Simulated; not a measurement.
# The band structure of 1T-CaCl₂ monolayer in an electric field

1T-CaCl₂ monolayer, a = 4.071 Å in the plane. Computed with PBE (a plane-wave cutoff of 420 eV and 12 × 12 × 1 k-points). The field stands at right angles to the layer. Each panel has its zero at its own valence-band top.

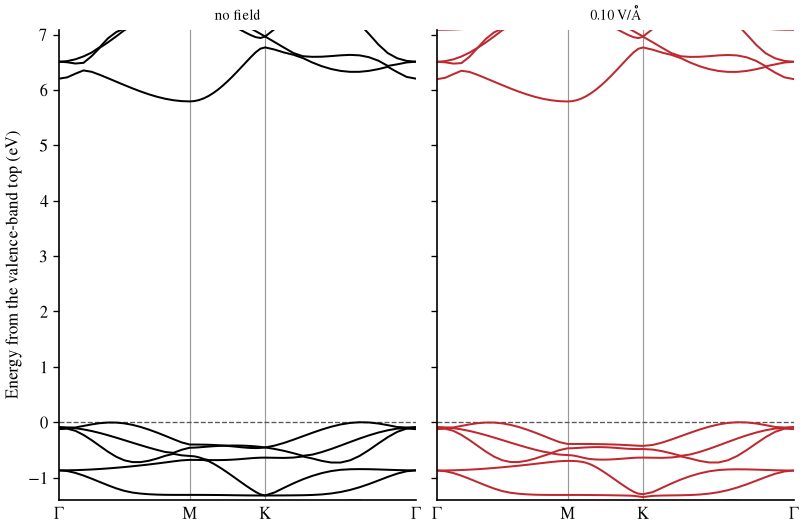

| field | gap on the path (eV) | smallest vertical gap (eV) | valence top | conduction bottom |
| --- | --- | --- | --- | --- |
| no field | 5.79 | 6.05 | between Γ and K (about 38 % of the way from Γ) | M |
| 0.10 V/Å | 5.79 | 6.05 | between Γ and K (about 38 % of the way from Γ) | M |

The gap on this path changes by less than 0.01 eV. PBE as a rule gives too small a gap, so the measured one is probably larger.

Run times and hardware (PBE-D3(BJ), CaCl2, 3 atoms, k-mesh 12×12×1, cutoff 420 eV), all on 2 threads of Arm Neoverse V1, shared host:

| run | wall time |
| --- | --- |
| SCF, bands and DOS | 9.7 s |
| SCF and bands | 9.7 s |
